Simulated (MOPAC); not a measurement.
# PM6-D3H4 run of C3H6O3 (methoxymethyl formate), part 2 of 2

MOPAC 23.2.5. The steps go on from the part before.

## (3) The doublet cation: a geometry optimisation at PM6-D3H4

input.mop

```
PM6-D3H4 DISP CHARGE=1 CYCLES=300 GNORM=0.05 AUX(PRECISION=9) THREADS=1
C3H6O3 optimise

C     -0.051771 +1    -1.551463 +1     0.235819 +1
O     -0.330729 +1    -0.444230 +1     1.129650 +1
C      0.428342 +1     0.718170 +1     0.943539 +1
O     -0.305204 +1     1.603629 +1     0.038557 +1
C     -0.186002 +1     1.499895 +1    -1.315454 +1
O      0.517781 +1     0.677791 +1    -1.853094 +1
H      0.923771 +1    -1.993316 +1     0.520746 +1
H     -0.063636 +1    -1.202180 +1    -0.820136 +1
H     -0.903048 +1    -2.229782 +1     0.462548 +1
H      0.323448 +1     1.269049 +1     1.905151 +1
H      1.441910 +1     0.544115 +1     0.540704 +1
H     -0.818611 +1     2.271898 +1    -1.759827 +1
```

Command:

```bash
$ mopac input.mop
```

input.out:

```text
MOPAC v23.2.5
PM6-D3H4 CALCULATION RESULTS

 *  PM6-D3H4   - CORRECT DISPERSION AND HYDROGEN BOND TERMS USING THE D3H4 METHOD
 *
 *
 *
 *                 CHARGE ON SYSTEM = +1
 *
 *
 *
 *  THREADS=1  - MULTI-THREADING NOT USED
 *  CYCLES=    - DO A MAXIMUM OF 300 STEPS
 *  GNORM      - EXIT WHEN GRADIENT NORM DROPS BELOW 0.050
 *  AUX        - OUTPUT AUXILIARY INFORMATION
 *  DISP       - PRINT DISPERSION AND HYDROGEN BOND ENERGIES
PM6-D3H4 DISP CHARGE=1 CYCLES=300 GNORM=0.05 AUX(PRECISION=9) THREADS=1
 C3H6O3 optimise

   ATOM   CHEMICAL          X               Y               Z
  NUMBER   SYMBOL      (ANGSTROMS)     (ANGSTROMS)     (ANGSTROMS)

     1       C         -0.05177100  *  -1.55146300  *   0.23581900  *
     2       O         -0.33072900  *  -0.44423000  *   1.12965000  *
     3       C          0.42834200  *   0.71817000  *   0.94353900  *
     4       O         -0.30520400  *   1.60362900  *   0.03855700  *
     5       C         -0.18600200  *   1.49989500  *  -1.31545400  *
     6       O          0.51778100  *   0.67779100  *  -1.85309400  *
     7       H          0.92377100  *  -1.99331600  *   0.52074600  *
     8       H         -0.06363600  *  -1.20218000  *  -0.82013600  *
     9       H         -0.90304800  *  -2.22978200  *   0.46254800  *
    10       H          0.32344800  *   1.26904900  *   1.90515100  *
    11       H          1.44191000  *   0.54411500  *   0.54070400  *
    12       H         -0.81861100  *   2.27189800  *  -1.75982700  *

          CARTESIAN COORDINATES

    NO.       ATOM           X           Y           Z

     1         C         -0.0518     -1.5515      0.2358
     2         O         -0.3307     -0.4442      1.1297
     3         C          0.4283      0.7182      0.9435
     4         O         -0.3052      1.6036      0.0386
     5         C         -0.1860      1.4999     -1.3155
     6         O          0.5178      0.6778     -1.8531
     7         H          0.9238     -1.9933      0.5207
     8         H         -0.0636     -1.2022     -0.8201
     9         H         -0.9030     -2.2298      0.4625
    10         H          0.3234      1.2690      1.9052
    11         H          1.4419      0.5441      0.5407
    12         H         -0.8186      2.2719     -1.7598

           Empirical Formula: C3 H6 O3  =    12 atoms

      MOLECULAR POINT GROUP   :   C1

          UHF CALCULATION, NO. OF ALPHA ELECTRONS =   18
                           NO. OF BETA  ELECTRONS =   17

          Geometry optimization using EF

          DIAGONAL MATRIX USED AS START HESSIAN

 CYCLE:     1 TIME:   0.023 TIME LEFT:  2.00D  GRAD.:   123.138 HEAT:  110.7216
 CYCLE:     2 TIME:   0.008 TIME LEFT:  2.00D  GRAD.:    82.028 HEAT:  104.8400
 CYCLE:     3 TIME:   0.016 TIME LEFT:  2.00D  GRAD.:    50.105 HEAT:  103.7975
 CYCLE:     4 TIME:   0.000 TIME LEFT:  2.00D  GRAD.:    22.000 HEAT:  103.0135
 CYCLE:     5 TIME:   0.008 TIME LEFT:  2.00D  GRAD.:    24.202 HEAT:  102.6039
 CYCLE:     6 TIME:   0.008 TIME LEFT:  2.00D  GRAD.:    24.478 HEAT:  102.5411
 CYCLE:     7 TIME:   0.016 TIME LEFT:  2.00D  GRAD.:    11.801 HEAT:  102.3718
 CYCLE:     8 TIME:   0.008 TIME LEFT:  2.00D  GRAD.:     7.503 HEAT:  102.3104
 CYCLE:     9 TIME:   0.000 TIME LEFT:  2.00D  GRAD.:     9.136 HEAT:  102.2551
 CYCLE:    10 TIME:   0.008 TIME LEFT:  2.00D  GRAD.:    10.766 HEAT:  102.2178
[... 130 lines of further cycles ...]
 CYCLE:   141 TIME:   0.000 TIME LEFT:  2.00D  GRAD.:     0.308 HEAT:  96.13065
 CYCLE:   142 TIME:   0.008 TIME LEFT:  2.00D  GRAD.:     0.161 HEAT:  96.13048
 CYCLE:   143 TIME:   0.000 TIME LEFT:  2.00D  GRAD.:     0.198 HEAT:  96.13041
 CYCLE:   144 TIME:   0.008 TIME LEFT:  2.00D  GRAD.:     0.070 HEAT:  96.13036
 CYCLE:   145 TIME:   0.008 TIME LEFT:  2.00D  GRAD.:     0.740 HEAT:  96.13253
 CYCLE:   146 TIME:   0.000 TIME LEFT:  2.00D  GRAD.:     0.163 HEAT:  96.13062
 CYCLE:   147 TIME:   0.008 TIME LEFT:  2.00D  GRAD.:     0.094 HEAT:  96.13073
 CYCLE:   148 TIME:   0.008 TIME LEFT:  2.00D  GRAD.:     0.090 HEAT:  96.13075
 CYCLE:   149 TIME:   0.000 TIME LEFT:  2.00D  GRAD.:     0.060 HEAT:  96.13073
 CYCLE:   150 TIME:   0.008 TIME LEFT:  2.00D  GRAD.:     0.044 HEAT:  96.13073

     GRADIENT =  0.04386 IS LESS THAN CUTOFF =  0.05000

 -------------------------------------------------------------------------------
 PM6-D3H4 DISP CHARGE=1 CYCLES=300 GNORM=0.05 AUX(PRECISION=9) THREADS=1
 C3H6O3 optimise

     GEOMETRY OPTIMISED USING EIGENVECTOR FOLLOWING (EF).
     SCF FIELD WAS ACHIEVED

                              PM6-D3H4 CALCULATION

          FINAL HEAT OF FORMATION =         96.13073 KCAL/MOL =     402.21095 KJ/MOL

          TOTAL ENERGY            =     -30301.58070 KCAL/MOL = ELECTRONIC ENERGY + CORE-CORE REPULSION
          ENERGY OF ATOMS         =      30393.89255 KCAL/MOL
                              SUM =         92.31184 KCAL/MOL
          DISPERSION ENERGY       =         -1.04519 KCAL/MOL
          H - H CORRECTION ENERGY =          4.86407 KCAL/MOL
                              SUM =         96.13073 KCAL/MOL = FINAL HEAT OF FORMATION

          TOTAL ENERGY            =      -1314.00090 EV
          ELECTRONIC ENERGY       =      -4568.38943 EV
          CORE-CORE REPULSION     =       3254.38852 EV
          COSMO AREA              =        122.48 SQUARE ANGSTROMS
          COSMO VOLUME            =        109.47 CUBIC ANGSTROMS

          GRADIENT NORM           =          0.04386          =       0.01266 PER ATOM
          IONIZATION POTENTIAL    =         16.233010 EV
          ALPHA SOMO LUMO (EV)    =        -16.233 -5.636
          BETA  SOMO LUMO (EV)    =        -16.262 -8.390
          NO. OF ALPHA ELECTRONS  =         18
          NO. OF BETA  ELECTRONS  =         17
          MOLECULAR WEIGHT        =         90.0786         POINT GROUP:  C1

          MOLECULAR DIMENSIONS (Angstroms)

            Atom       Atom       Distance
            H    12    H     7     4.99700
            H    10    H     8     3.68975
            H     9    H    11     2.73365

          SCF CALCULATIONS        =        182

          WALL-CLOCK TIME         =      0.922 SECONDS
          COMPUTATION TIME        =      0.683 SECONDS

   ATOM   CHEMICAL          X               Y               Z
  NUMBER   SYMBOL      (ANGSTROMS)     (ANGSTROMS)     (ANGSTROMS)

     1       C         -0.39925924  *  -1.51884730  *   0.39115839  *
     2       O          0.51903653  *  -0.68601938  *   1.04587937  *
     3       C          0.43854399  *   0.77343811  *   0.83744433  *
     4       O         -0.56919873  *   1.10073328  *  -0.03851973  *
     5       C         -0.25919707  *   1.48818357  *  -1.40747455  *
     6       O          0.85485244  *   1.36384540  *  -1.78791944  *
     7       H         -0.85814698  *  -2.12420248  *   1.24079424  *
     8       H          0.26201421  *  -2.23031804  *  -0.20443612  *
     9       H         -1.16362005  *  -0.99235078  *  -0.23004894  *
    10       H          0.14296840  *   1.12638112  *   1.87010724  *
    11       H          1.48459173  *   1.02230049  *   0.49587779  *
    12       H         -1.22376390  *   1.82861809  *  -1.79426125  *

                             CARTESIAN COORDINATES

   1    C       -0.399259245    -1.518847301     0.391158392
   2    O        0.519036535    -0.686019383     1.045879369
   3    C        0.438543992     0.773438108     0.837444329
   4    O       -0.569198733     1.100733276    -0.038519731
   5    C       -0.259197066     1.488183573    -1.407474554
   6    O        0.854852445     1.363845403    -1.787919445
   7    H       -0.858146976    -2.124202479     1.240794242
   8    H        0.262014207    -2.230318039    -0.204436125
   9    H       -1.163620053    -0.992350777    -0.230048939
  10    H        0.142968400     1.126381124     1.870107242
  11    H        1.484591729     1.022300486     0.495877787
  12    H       -1.223763903     1.828618094    -1.794261250

           Empirical Formula: C3 H6 O3  =    12 atoms

      MOLECULAR POINT GROUP   :   C1

          ALPHA EIGENVALUES
 -40.14249 -38.01464 -35.81793 -32.34939 -30.38233 -27.71162 -24.76023 -24.13169
 -23.47954 -22.58350 -21.30387 -20.43488 -20.12439 -19.17181 -18.74553 -18.03818
 -17.26057 -16.23301  -5.63559  -4.40991  -4.09967  -3.10665  -1.99782  -1.17344
  -1.06046  -0.96886  -0.76462  -0.62036  -0.28499   0.08312

           BETA EIGENVALUES
 -38.03133 -36.90393 -35.63745 -31.97266 -29.85142 -27.43919 -23.89315 -23.70012
 -22.75576 -21.29500 -20.85072 -20.38395 -19.70096 -18.79351 -18.30341 -17.10791
 -16.26168  -8.39042  -4.92931  -4.31372  -4.09290  -2.55387  -1.97093  -1.13745
  -0.90483  -0.88470  -0.68626  -0.49715  -0.25337   0.08649

              NET ATOMIC CHARGES AND DIPOLE CONTRIBUTIONS

  ATOM NO.   TYPE          CHARGE      No. of ELECS.   s-Pop       p-Pop
    1          C          -0.326269        4.3263     1.14575     3.18052
    2          O           0.127357        5.8726     1.88400     3.98864
    3          C           0.077305        3.9227     1.15941     2.76328
    4          O          -0.470953        6.4710     1.85014     4.62081
    5          C           0.494372        3.5056     1.16699     2.33863
    6          O          -0.324139        6.3241     1.84738     4.47676
    7          H           0.261582        0.7384     0.73842
    8          H           0.261372        0.7386     0.73863
    9          H           0.222130        0.7779     0.77787
   10          H           0.238140        0.7619     0.76186
   11          H           0.225912        0.7741     0.77409
   12          H           0.213190        0.7868     0.78681
 DIPOLE           X         Y         Z       TOTAL
 POINT-CHG.    -1.495    -3.009     2.469     4.170
 HYBRID         0.250    -0.058     0.025     0.258
 SUM           -1.245    -3.067     2.495     4.145

          ATOMIC ORBITAL ELECTRON POPULATIONS

     Atom    s        px        py        pz
    1  C   1.14575   1.04774   1.01158   1.12120
    2  O   1.88400   1.33375   1.31952   1.33538
    3  C   1.15941   1.00862   0.74350   1.01117
    4  O   1.85014   1.47493   1.76426   1.38162
    5  C   1.16699   0.91877   0.68652   0.73334
    6  O   1.84738   1.33452   1.46642   1.67583
    7  H   0.73842
    8  H   0.73863
    9  H   0.77787
   10  H   0.76186
   11  H   0.77409
   12  H   0.78681

                    (SZ)    =    0.500000
                    (S**2)  =    0.773373

          ATOMIC ORBITAL SPIN POPULATIONS

    Atom   Total    s     px     py     pz
         Atomic
    1  C -0.0371 -0.011 -0.003 -0.043  0.020
    2  O  0.9192  0.019  0.348  0.091  0.461
    3  C -0.0635 -0.007  0.009 -0.075  0.009
    4  O -0.0272 -0.001 -0.003 -0.023 -0.001
    5  C  0.0040 -0.000 -0.000  0.001  0.003
    6  O  0.0016  0.000 -0.000  0.000  0.002
    7  H  0.0595  0.060
    8  H  0.0647  0.065
    9  H  0.0009  0.001
   10  H  0.0410  0.041
   11  H  0.0362  0.036
   12  H  0.0007  0.001

 *                    *
 * JOB ENDED NORMALLY *
 *                    *

 TOTAL JOB TIME:             0.93 SECONDS

 == MOPAC DONE ==
```

It took 0.95 s on 1 thread of Arm Neoverse N1, shared host.

Step by step:

```csv
step,energy from the first frame kept (eV),largest force (eV/Å)
0,0.0000,3.1112
6,-0.3621,0.2525
12,-0.3777,0.1576
18,-0.4136,0.1604
24,-0.4696,0.2290
30,-0.5102,0.3129
36,-0.5344,0.1441
42,-0.5445,0.0734
48,-0.5591,0.1033
54,-0.5759,0.0752
60,-0.5922,0.1459
66,-0.6034,0.2115
72,-0.6123,0.0521
78,-0.6202,0.1443
84,-0.6306,0.0816
90,-0.6317,0.0378
96,-0.6322,0.1010
102,-0.6324,0.0379
108,-0.6326,0.0092
114,-0.6326,0.0099
120,-0.6327,0.0081
126,-0.6327,0.0083
132,-0.6327,0.0093
138,-0.6325,0.0540
144,-0.6326,0.0166
149,-0.6327,0.0009
```

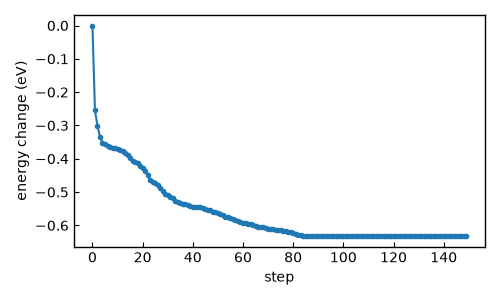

Energy along the run.

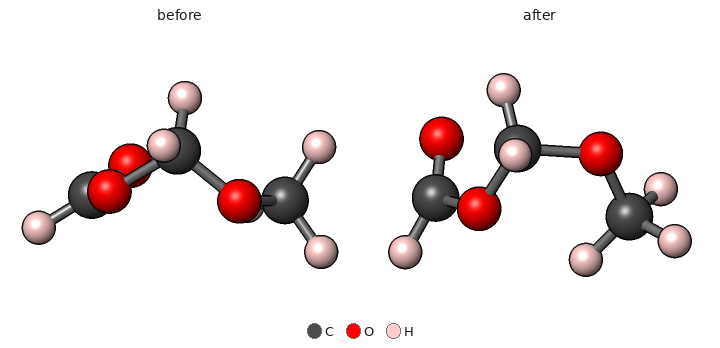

Before and after, at one scale.

After the run. Bond lengths: C1–O2 1.402 Å, O2–C3 1.476 Å, C3–O4 1.375 Å, O4–C5 1.456 Å, C5–O6 1.184 Å, C1–H7 1.140 Å, C1–H8 1.139 Å, C1–H9 1.117 Å, C3–H10 1.131 Å, C3–H11 1.128 Å, C5–H12 1.094 Å. Some angles: C1–O2–C3 119.0°, O2–C3–O4 111.4°, C3–O4–C5 120.4°, O4–C5–O6 118.3°, O2–C1–H7 103.4°, O2–C1–H8 103.6°, O2–C1–H9 115.3°, O2–C3–H10 101.2°, O2–C3–H11 102.1°, O4–C3–H10 108.4°.

## (4) What came out

What follows sums up all 2 parts.

Level: PM6-D3H4.

| quantity | value |
| --- | --- |
| run 1, PM6-D3H4: total energy at the end | -48.63885 Eh |
| run 1, PM6-D3H4: dipole moment | 0.64 D |
| run 1, PM6-D3H4: HOMO energy | -10.73 eV |
| run 1, PM6-D3H4: LUMO energy | 0.31 eV |
| run 1, PM6-D3H4: HOMO–LUMO gap | 11.04 eV |
| run 1, PM6-D3H4: dispersion energy | -4.14 kJ/mol |
| run 1, PM6-D3H4: heat of formation | -123.1 kcal/mol |
| doublet cation: total energy at the end | -48.28864 Eh |
| doublet cation: HOMO energy (over α and β) | -16.23 eV |
| doublet cation: LUMO energy (over α and β) | -8.39 eV |
| doublet cation: dispersion energy | -4.37 kJ/mol |
| doublet cation: heat of formation | 96.1 kcal/mol |
| doublet cation: ⟨S²⟩ | 0.773 |
| adiabatic ionisation energy (to the doublet cation, no zero-point term) | 9.506 eV |

**Reading.** The adiabatic ionisation energy (to the doublet cation, no zero-point term) is 9.51 eV (917 kJ/mol). The optimisation (run 1, PM6-D3H4) took 97 steps and changed the energy by -0.406 eV. The optimisation (doublet cation) took 149 steps and changed the energy by -0.633 eV.
